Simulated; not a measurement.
A series of calculations on AlH$_{3}$BrF

### Relaxation

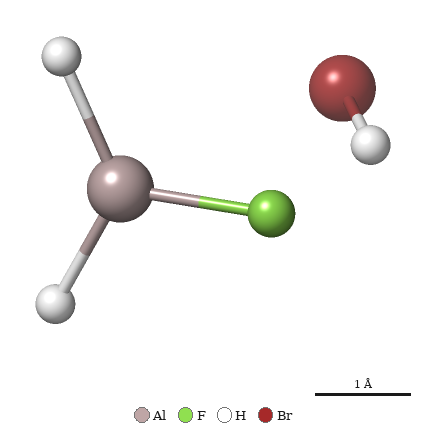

AlH3BrF, before the relaxation. A ball-and-stick model, seen at a tilt.

The run was meant to prepare an end point of a later path (reaction) calculation, from a guessed geometry; whether the relaxed structure still is that end point isn't judged here.

The calculation used RKS PBE0/def2-SVP.

The input:
```yaml
crystal:
  periodic: [false, false, false]
  atoms:
    - { symbol: Al, position_ang: [-0.003873, 0.252203, -0.081458] }
    - { symbol: F, position_ang: [0.002764, 0.304067, 1.607851] }
    - { symbol: H, position_ang: [1.411429, 0.304808, -0.769228] }
    - { symbol: H, position_ang: [-1.426471, 0.233172, -0.755591] }
    - { symbol: Br, position_ang: [0.110115, -3.079592, 1.289195] }
    - { symbol: H, position_ang: [0.071735, -1.772059, 2.028131] }
basis:
  gaussian: { orbitals: def2-SVP }
hamiltonian:
  xc: pbe0
relax:
  f_tol: 0.03
  max_steps: 50
```

Command:
```bash
dft run input.yaml --threads 1 --pin off --max-ram 2048MiB --backend cpu --events-out ev --progress --plain --runs-dir out
```

Question: What does the optimiser find from here?

Answer: After 7 geometry steps the energy has fallen by 4.29 kcal/mol. Largest force component: 1.5 eV/Å at the start, 0.025 eV/Å at the end. The atom that moves furthest after the best rigid fit is Br5 (0.56 Å). By element the largest moves are Br 0.56 Å, Al 0.25 Å, H 0.19 Å, F 0.08 Å. Some distances before and after: Al1–Br5 3.605 → 2.809 Å, Br5–H6 1.502 → 1.439 Å, Al1–F2 1.690 → 1.700 Å, Al1–H3 1.574 → 1.582 Å. New bonds form, among them: Al1–Br5 (3.60 → 2.81 Å). Among the angles between lasting bonds that change: H3–Al1–H4 128.7° → 126.1°.

History of the run:

```
step  E − E(0), kcal/mol  largest force component, eV/Å
   0                0.00                         1.4661
   1               -2.47                         0.1708
   2               -3.46                         0.2555
   3               -4.14                         0.2077
   4               -4.23                         0.0754
   5               -4.24                         0.0630
   6               -4.27                         0.0586
   7               -4.29                         0.0247
```

Final geometry:

```xyz
6

Al    0.0050    0.0231    0.0174
F     0.0040    0.3207    1.6906
H     1.4089    0.1402   -0.7029
H    -1.4113    0.0605   -0.6873
Br    0.0900   -2.6229    0.9577
H     0.0692   -1.6790    2.0435
```

After the run, drawn alike:

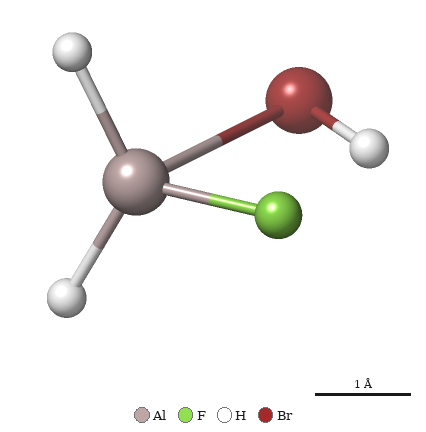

### Relaxation

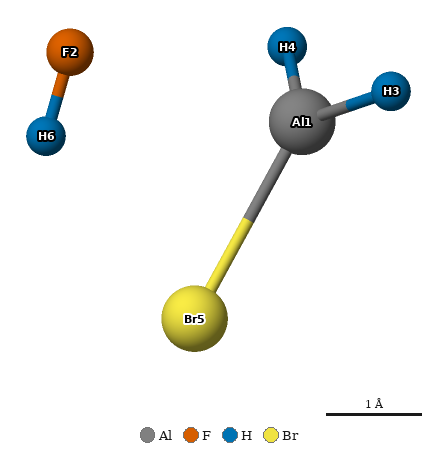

AlH₃BrF, before the relaxation. A ball-and-stick model, seen at a tilt.

The run was meant to prepare an end point of a later path (reaction) calculation, from a guessed geometry; whether the relaxed structure still is that end point isn't judged here.

These are results of RKS PBE0/def2-SVP, not measurements.

Input file:
```yaml
crystal:
  periodic: [false, false, false]
  atoms:
    - { symbol: Al, position_ang: [0.011987, -0.484, -0.451656] }
    - { symbol: F, position_ang: [0.02802, 0.049565, 2.373872] }
    - { symbol: H, position_ang: [1.417365, 0.158113, -0.757323] }
    - { symbol: H, position_ang: [-1.417408, 0.066687, -0.820694] }
    - { symbol: Br, position_ang: [0.059389, -2.683074, 0.4573] }
    - { symbol: H, position_ang: [0.066347, -0.864691, 2.517402] }
basis:
  gaussian: { orbitals: def2-SVP }
hamiltonian:
  xc: pbe0
relax:
  f_tol: 0.03
  max_steps: 50
```

Run as
```bash
dft run input.yaml --threads 1 --pin off --max-ram 2048MiB --backend cpu --events-out ev --progress --plain --runs-dir out
```

### What does the optimiser find from here?

Over 9 geometry steps the energy falls by 0.457 eV. The largest force component goes from 0.88 to 0.0038 eV/Å. The largest move after the best rigid fit is that of F2, 0.51 Å. Largest moves by element: F 0.51 Å, H 0.44 Å, Al 0.35 Å, Br 0.21 Å. Among the contacts that change: Al1–F2 2.876 → 2.021 Å, Al1–H6 2.994 → 2.268 Å, Br5–H6 2.748 → 2.212 Å, F2–H6 0.926 → 0.965 Å. New bonds form, among them: Al1–F2 (2.88 → 2.02 Å).

The structure at the end:

```xyz
6

Al    0.0213   -0.4058   -0.1130
F     0.0126   -0.0032    1.8673
H     1.4180    0.1478   -0.5952
H    -1.4022    0.0765   -0.5936
Br    0.0788   -2.6309    0.6631
H     0.0372   -0.9418    2.0903
```

The end point in the same view:

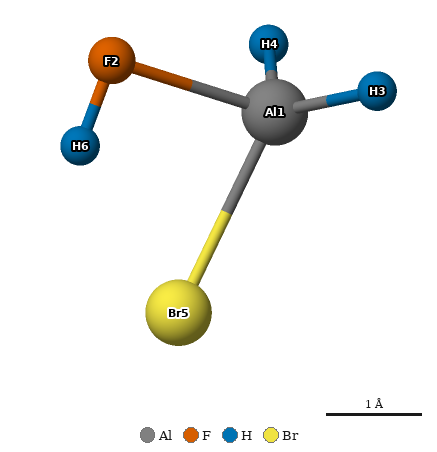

Limits of the set-up: the start holds two separate molecules, 2.7 Å apart at their closest, whose relative position is a soft coordinate and is computed without a dispersion correction.

### Path

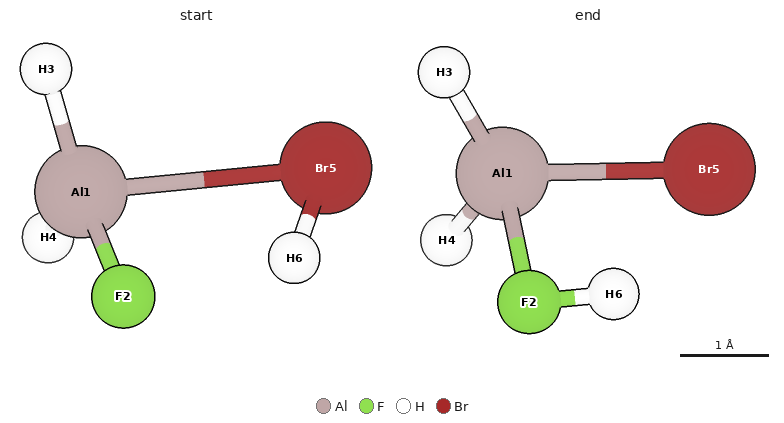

The two relaxed end points of a path for AlH3BrF. Style: ball-and-stick. Shown from a free direction.

Level of theory: RKS PBE0/def2-SVP.

Settings: 5 movable images; climbing image; force threshold 0.05 eV/Å; iteration limit 60.

Start:
```xyz
6

Al    0.0051    0.0243    0.0188
F     0.0042    0.3182    1.6927
H     1.4090    0.1427   -0.7013
H    -1.4112    0.0635   -0.6857
Br    0.0896   -2.6238    0.9532
H     0.0690   -1.6824    2.0411
```

End:
```xyz
6

Al    0.0168   -0.3964   -0.1097
F     0.0174   -0.0221    1.8762
H     1.4088    0.1694   -0.5914
H    -1.4109    0.0873   -0.5758
Br    0.0869   -2.6321    0.6342
H     0.0466   -0.9636    2.0855
```

Q: Predict the minimum-energy path and its barrier.

A: The highest point, image 3, lies 5.1 kJ/mol above the start and 23.9 kJ/mol above the end; the end is at −18.8 kJ/mol relative to the start. A hydrogen atom shifts from one atom to another. Breaking: Br5–H6 (1.44 → 1.57 at the top → 2.21 Å). Forming: F2–H6 (2.03 → 1.35 at the top → 0.96 Å). The band converged in 9 iterations, with a climbing image at the top. At the top, the vibrational analysis gives one imaginary mode (375i cm⁻¹), as a transition state must have.

Energies of the converged images:

| image | path (Å) | E (kJ/mol) |
| --- | --- | --- |
| 0 | 0.00 | 0.0 |
| 1 | 0.19 | 0.5 |
| 2 | 0.38 | 2.6 |
| 3 | 0.57 | 5.1 |
| 4 | 0.79 | -2.9 |
| 5 | 1.00 | -15.3 |
| 6 | 1.21 | -18.8 |

The geometry at the top of the path:

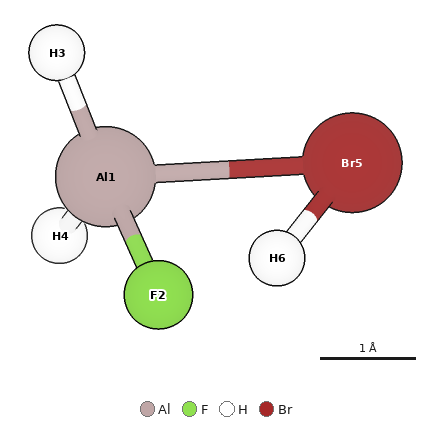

The run took 2 min on 1 thread of Arm Neoverse V2, with other jobs on the host, peak memory 0.17 GiB.
